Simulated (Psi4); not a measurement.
# PBE/6-311+G(d,p) run of C2H2N2 (SMILES [H]/N=C/C#N)

Aim: the vertical singlet–triplet gap of C2H2N2 at PBE/6-311+G**, from 2 runs. 

The calculation is run with Psi4 1.11.

## 1. The system as given

The species is C2H2N2 (6 atoms), meant as a singlet with charge 0. SMILES: `[H]/N=C/C#N`. The shape is that of a GFN2-xTB optimisation.

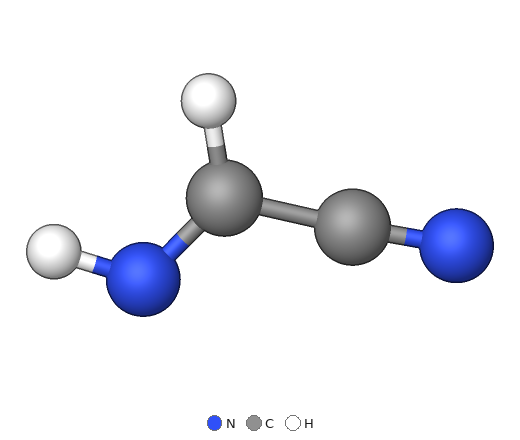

The structure, seen from a chosen angle (nitrogen blue, carbon grey, hydrogen white).

## 2. The energy at PBE/6-311+G(d,p)

c2h2n2.json

```json
{
  "schema_name": "qcschema_input",
  "schema_version": 1,
  "molecule": {
    "schema_name": "qcschema_molecule",
    "schema_version": 2,
    "symbols": ["N", "C", "C", "N", "H", "H"],
    "geometry": [1.30101975, -3.68082744, 2.17732354, 0.76460209, -1.85828108, 1.14368115, 0.21384141, 0.44996269, -0.12986198, -1.93007178, 0.81938525, -1.07674705, 1.82991629, 1.75893818, -0.1580189, -2.17930776, 2.51082241, -1.95635787],
    "molecular_charge": 0,
    "molecular_multiplicity": 1,
    "fix_symmetry": "c1"
  },
  "driver": "energy",
  "model": {
    "method": "pbe",
    "basis": "6-311+G**"
  },
  "keywords": {
    "reference": "rks",
    "puream": true,
    "e_convergence": 1e-09,
    "d_convergence": 1e-08,
    "scf_type": "pk",
    "dft_radial_points": 99,
    "dft_spherical_points": 590
  }
}
```

Launch:

```console
$ psi4 --qcschema c2h2n2.json -n 1 --memory 1600MB
```

stdout:

```text
[...]
  Running in c1 symmetry.
[...]
  Nuclear repulsion =   90.977759880673560
[...]
  Multiplicity = 1
[...]
  Nalpha       = 14
  Nbeta        = 14
[...]
    Number of basis functions: 100
[...]
   @RKS iter   1:  -186.33250939232516   -2.59097e-01   8.81683e-03 DIIS/ADIIS
[...]
   @RKS iter  12:  -186.69645047522454   -4.80327e-12   7.96513e-09 DIIS
[...]
    Orbital Energies [Eh]
    ---------------------
    Doubly Occupied:
       1A    -14.017956     2A    -14.003530     3A     -9.987542
       4A     -9.935316     5A     -0.887856     6A     -0.852400
       7A     -0.663584     8A     -0.511954     9A     -0.475660
      10A     -0.385243    11A     -0.336519    12A     -0.329020
      13A     -0.312674    14A     -0.266157
[...]
  @RKS Final Energy:  -186.69645047522454
   => Energetics <=
    Nuclear Repulsion Energy =             90.9777598806735597
    One-Electron Energy =                -431.4464982405697242
    Two-Electron Energy =                 178.8890581580456001
    DFT Exchange-Correlation Energy =     -25.1167702733739624
    Empirical Dispersion Energy =           0.0000000000000000
    VV10 Nonlocal Energy =                  0.0000000000000000
    Total Energy =                       -186.6964504752245375
[...]
 Multipole Moments:
 ------------------------------------------------------------------------------------
     Multipole            Electronic (a.u.)      Nuclear  (a.u.)        Total (a.u.)
 ------------------------------------------------------------------------------------
 L = 1.  Multiply by 2.5417464519 to convert [e a0] to [Debye]
 Dipole X            :          0.4714465           -0.2196096            0.2518368
 Dipole Y            :         -1.5958493            3.0868434            1.4909942
 Dipole Z            :          0.9148775           -1.5165124           -0.6016348
 Magnitude           :                                                    1.6274059
[...]
```

The result, in JSON:

```text
{
 "driver": "energy",
 "model": {
  "method": "pbe",
  "basis": "6-311+G**"
 },
 "success": true,
 "return_result": -186.69645047522454,
 "properties": {
  "calcinfo_nbasis": 100,
  "calcinfo_nmo": 100,
  "calcinfo_nalpha": 14,
  "calcinfo_nbeta": 14,
  "calcinfo_natom": 6,
  "nuclear_repulsion_energy": 90.97775988067356,
  "return_energy": -186.69645047522454,
  "scf_one_electron_energy": -431.4464982405697,
  "scf_two_electron_energy": 178.8890581580456,
  "scf_xc_energy": -25.116770273373962,
  "scf_dipole_moment": [0.25183684538040163, 1.4909941571743395, -0.6016348293411973],
  "scf_total_energy": -186.69645047522454,
  "scf_iterations": 12
 }
}
```

Wall time 20 s (1 thread of Intel Xeon Platinum 8488C (Sapphire Rapids), shared host); peak memory 0.69 GiB.

## 3. The triplet, same level

c2h2n2.py

```python
import psi4

psi4.set_memory(1600000000)
psi4.set_num_threads(1)
psi4.core.set_output_file('output.dat', False)

geom = psi4.geometry("""
0 3
N      0.688470    -1.947810     1.152190
C      0.404610    -0.983360     0.605210
C      0.113160     0.238110    -0.068720
N     -1.021350     0.433600    -0.569790
H      0.968350     0.930790    -0.083620
H     -1.153240     1.328670    -1.035260
symmetry c1
no_reorient
no_com
""")

options = {'reference': 'uks', 'puream': True, 'e_convergence': 1e-09, 'd_convergence': 1e-08, 'scf_type': 'pk', 'dft_radial_points': 99, 'dft_spherical_points': 590, 'maxiter': 200}
psi4.set_options(options)

energy_value, wavefunction = psi4.energy('pbe/6-311+G**', molecule=geom, return_wfn=True)
psi4.oeprop(wavefunction, 'LOWDIN_CHARGES', 'WIBERG_LOWDIN_INDICES', 'MAYER_INDICES', title='PBE')
print('E =', round(energy_value, 9))
```

Launch:

```console
$ python c2h2n2.py
```

output.dat:

```text
[...]
  Running in c1 symmetry.
[...]
  Nuclear repulsion =   90.977759860018807
[...]
  Multiplicity = 3
[...]
  Nalpha       = 15
  Nbeta        = 13
[...]
    Number of basis functions: 100
[...]
   @UKS iter   1:  -186.17562932005293   -1.02217e-01   8.78429e-03 DIIS/ADIIS
[...]
   @UKS iter  17:  -186.55939143898161   -1.39266e-12   2.61512e-09 DIIS
[...]
   @S^2 Observed:                2.004798214E+00
[...]
    Orbital Energies [Eh]
    ---------------------
    Alpha Occupied:
       1A    -14.073021     2A    -13.973814     3A     -9.961707
       4A     -9.917465     5A     -0.917454     6A     -0.833595
       7A     -0.668648     8A     -0.538268     9A     -0.499342
      10A     -0.393281    11A     -0.362108    12A     -0.315825
      13A     -0.310093    14A     -0.309822    15A     -0.140845
    Alpha Virtual:
      16A     -0.048368    17A      0.000739    18A      0.006973
      19A      0.017963    20A      0.036403    21A      0.051247
      22A      0.073081    23A      0.077067    24A      0.086014
      25A      0.087849    26A      0.112450    27A      0.122693
[...]
  @UKS Final Energy:  -186.55939143898161
   => Energetics <=
    Nuclear Repulsion Energy =             90.9777598600188071
    One-Electron Energy =                -431.3965096923902252
    Two-Electron Energy =                 178.9830018078056355
    DFT Exchange-Correlation Energy =     -25.1236434144158309
    Empirical Dispersion Energy =           0.0000000000000000
    VV10 Nonlocal Energy =                  0.0000000000000000
    Total Energy =                       -186.5593914389816064
[...]
 Multipole Moments:
 ------------------------------------------------------------------------------------
     Multipole            Electronic (a.u.)      Nuclear  (a.u.)        Total (a.u.)
 ------------------------------------------------------------------------------------
 L = 1.  Multiply by 2.5417464519 to convert [e a0] to [Debye]
 Dipole X            :         -1.4505550            1.1179053           -0.3326497
 Dipole Y            :         26.0215018          -24.2102452            1.8112566
 Dipole Z            :        -12.6346449           11.6725737           -0.9620711
 Magnitude           :                                                    2.0777120
[...]
```

The script printed:

```text
E = -186.559391439
```

Run time: 35 s. Hardware: 1 thread of Intel Xeon Platinum 8488C (Sapphire Rapids), shared host; peak memory 0.7 GiB.

## 4. What came out

Level: PBE/6-311+G**.

```
                                        quantity          value
                           singlet: total energy  -186.69645 Eh
                          singlet: dipole moment         4.14 D
                            singlet: HOMO energy       -7.24 eV
                            singlet: LUMO energy       -3.40 eV
                          singlet: HOMO–LUMO gap        3.84 eV
                           triplet: total energy  -186.55939 Eh
                          triplet: dipole moment         5.28 D
     triplet: HOMO energy (highest over α and β)       -3.83 eV
                                   triplet: ⟨S²⟩          2.005
vertical energy of the triplet above the singlet       3.730 eV
```

At this shape the triplet lies 3.73 eV (86 kcal/mol) above the singlet.
